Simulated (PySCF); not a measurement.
# Run report: C2H6S2, geometry relaxation

System: C2H6S2, SMILES SCCS.
Method: PBE0-D3(BJ)/def2-SVP geometry optimisation from a GFN2-xTB Hessian, gas phase (PySCF 2.14.0).

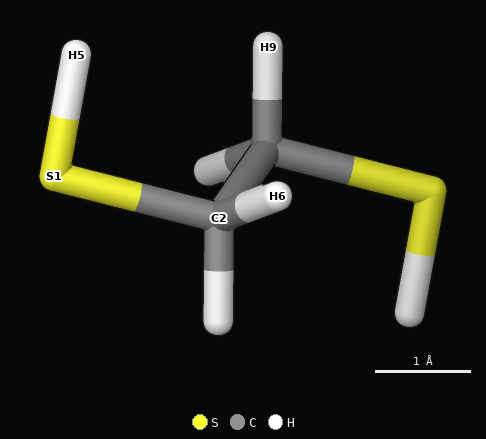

The input geometry (stick view, seen at a tilt; atoms are numbered from 1 in the order of the input). Bond lengths as drawn: C–C 1.51 Å, C–H 1.09 Å, C–S 1.83 Å and H–S 1.33 Å.

## Results in brief

```tsv
quantity	value
outcome	converged
total energy	−875.525616 hartree
hardware	1 CPU thread, shared host
wall time	14 s
peak memory	0.37 GiB
```

## The input
```
{"job": {"kind": "geom", "xc": "PBE0", "basis": "def2-SVP", "d3": "d3bj", "grid": 1, "maxiter": 40}, "charge": 0, "multiplicity": 1}
S      1.992989    -0.715955     0.654718
C      0.410121    -0.587166    -0.249067
C     -0.407492     0.587330     0.242601
S     -1.991061     0.715517    -0.660030
H      2.511745     0.423630     0.202497
H      0.620943    -0.507756    -1.315317
H     -0.101306    -1.530513    -0.055587
H     -0.617731     0.508195     1.308955
H      0.103707     1.530691     0.048518
H     -2.513032    -0.419319    -0.199816
```

The first line tells a small driver script what to run in PySCF; the rest is the geometry in Å.

Command:
```bash
OMP_NUM_THREADS=1 python <driver script> task.json out
```

## Output
```
step      E/eV     max force
  0    -23824.23052   0.8951
  1    -23824.26340   0.2061
  2    -23824.26538   0.0287
  3    -23824.26548   0.0282
  4    -23824.26550   0.0010
```

## Trajectory as extended XYZ (Å, eV, eV/Å), 5 frames, from step=0 to step=4
```
10
Properties=species:S:1:pos:R:3:forces:R:3 step=0 energy=-23824.23052
S     1.9930   -0.7160    0.6547   -0.1630  -0.5850   0.2250
C     0.4101   -0.5872   -0.2491    0.5700   0.4910   0.4840
C    -0.4075    0.5873    0.2426   -0.5700  -0.4920  -0.4840
S    -1.9911    0.7155   -0.6600    0.1640   0.5850  -0.2280
H     2.5117    0.4236    0.2025    0.2070   0.4540  -0.1970
H     0.6209   -0.5078   -1.3153   -0.1020  -0.0520  -0.3490
H    -0.1013   -1.5305   -0.0556   -0.1640  -0.2960  -0.0170
H    -0.6177    0.5082    1.3090    0.1020   0.0530   0.3500
H     0.1037    1.5307    0.0485    0.1640   0.2960   0.0170
H    -2.5130   -0.4193   -0.1998   -0.2090  -0.4540   0.2000
10
Properties=species:S:1:pos:R:3:forces:R:3 step=1 energy=-23824.26340
S     2.0038   -0.7232    0.6732    0.0740   0.1810  -0.0650
C     0.4364   -0.5748   -0.2364   -0.1030  -0.1090  -0.0870
C    -0.4347    0.5756    0.2321    0.1030   0.1100   0.0860
S    -2.0020    0.7245   -0.6777   -0.0700  -0.1750   0.0620
H     2.5706    0.4108    0.1865   -0.0670  -0.1500   0.0740
H     0.6222   -0.5076   -1.3202    0.0030  -0.0110   0.0480
H    -0.0766   -1.5366   -0.0615    0.0410   0.0620  -0.0200
H    -0.6208    0.5083    1.3158   -0.0030   0.0110  -0.0480
H     0.0785    1.5374    0.0577   -0.0410  -0.0630   0.0200
H    -2.5685   -0.4096   -0.1920    0.0640   0.1440  -0.0710
10
Properties=species:S:1:pos:R:3:forces:R:3 step=2 energy=-23824.26538
S     2.0039   -0.7263    0.6625   -0.0130  -0.0070   0.0100
C     0.4306   -0.5784   -0.2402    0.0040  -0.0110  -0.0260
C    -0.4280    0.5788    0.2337   -0.0040   0.0090   0.0270
S    -2.0022    0.7254   -0.6676    0.0090   0.0020  -0.0070
H     2.5513    0.4203    0.2053    0.0100   0.0100  -0.0090
H     0.6123   -0.5146   -1.3239   -0.0030   0.0020   0.0140
H    -0.0826   -1.5363   -0.0596    0.0050   0.0050  -0.0010
H    -0.6087    0.5157    1.3176    0.0030  -0.0020  -0.0160
H     0.0847    1.5368    0.0519   -0.0040  -0.0040   0.0010
H    -2.5525   -0.4168   -0.2020   -0.0060  -0.0040   0.0050
10
Properties=species:S:1:pos:R:3:forces:R:3 step=3 energy=-23824.26548
S     2.0024   -0.7204    0.6702    0.0030  -0.0040  -0.0030
C     0.4325   -0.5769   -0.2392    0.0010   0.0130   0.0250
C    -0.4307    0.5777    0.2348   -0.0010  -0.0110  -0.0260
S    -2.0006    0.7216   -0.6748    0.0010   0.0090   0.0010
H     2.5624    0.4118    0.1912   -0.0010   0.0010   0.0000
H     0.6181   -0.5104   -1.3211    0.0030   0.0000  -0.0110
H    -0.0787   -1.5361   -0.0617   -0.0020  -0.0040  -0.0020
H    -0.6167    0.5110    1.3166   -0.0030  -0.0010   0.0130
H     0.0806    1.5369    0.0577    0.0020   0.0030   0.0020
H    -2.5605   -0.4105   -0.1963   -0.0030  -0.0070   0.0020
10
Properties=species:S:1:pos:R:3:forces:R:3 step=4 energy=-23824.26550
S     2.0029   -0.7214    0.6694    0.0000   0.0000   0.0000
C     0.4326   -0.5768   -0.2389    0.0000   0.0000   0.0000
C    -0.4307    0.5777    0.2343    0.0000   0.0000   0.0010
S    -2.0012    0.7222   -0.6739    0.0000   0.0000   0.0000
H     2.5619    0.4123    0.1926    0.0000   0.0010   0.0000
H     0.6181   -0.5107   -1.3212    0.0000   0.0010   0.0000
H    -0.0789   -1.5361   -0.0617    0.0000   0.0000  -0.0010
H    -0.6162    0.5116    1.3166    0.0000  -0.0010   0.0000
H     0.0807    1.5370    0.0570    0.0000   0.0000   0.0010
H    -2.5603   -0.4112   -0.1966    0.0000   0.0000   0.0000
```

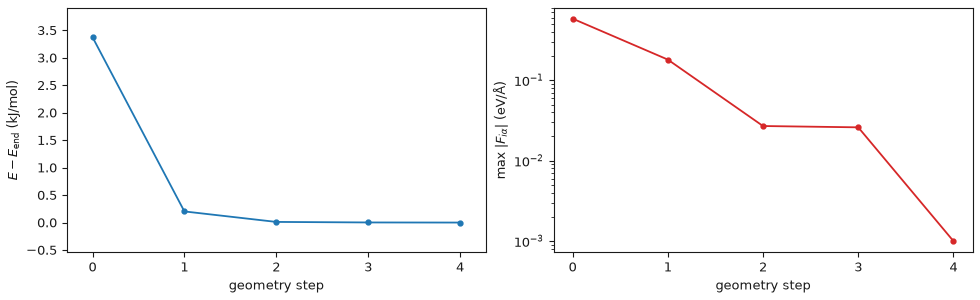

Progress of the relaxation, step by step (steps are counted from 0).

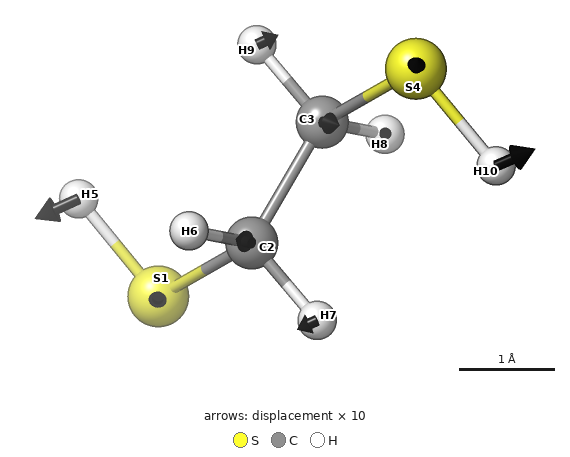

The starting structure with the displacements as black arrows, magnified 10 times (ball-and-stick view, seen at a tilt). The two geometries are laid on each other by the best rigid fit. The largest move after the best rigid fit is that of H5, 0.052 Å. Largest moves by element: H 0.052 Å, C 0.027 Å, S 0.019 Å. Among the contacts that change: S1–H5 1.331 → 1.351 Å, C2–H6 1.090 → 1.100 Å, C3–S4 1.827 → 1.820 Å, C2–C3 1.513 → 1.517 Å. Among the angles that change: H6–C2–H7 109.1° → 106.8°, S1–C2–C3 111.2° → 113.3°. Over 4 geometry steps the energy falls by 3.38 kJ/mol. Largest force component: 0.58 eV/Å at the start, 0.001 eV/Å at the end. (Atoms are counted from 1 in the order of the input.)

Hardware used: one thread of Arm Neoverse V2. The machine was shared with other jobs.
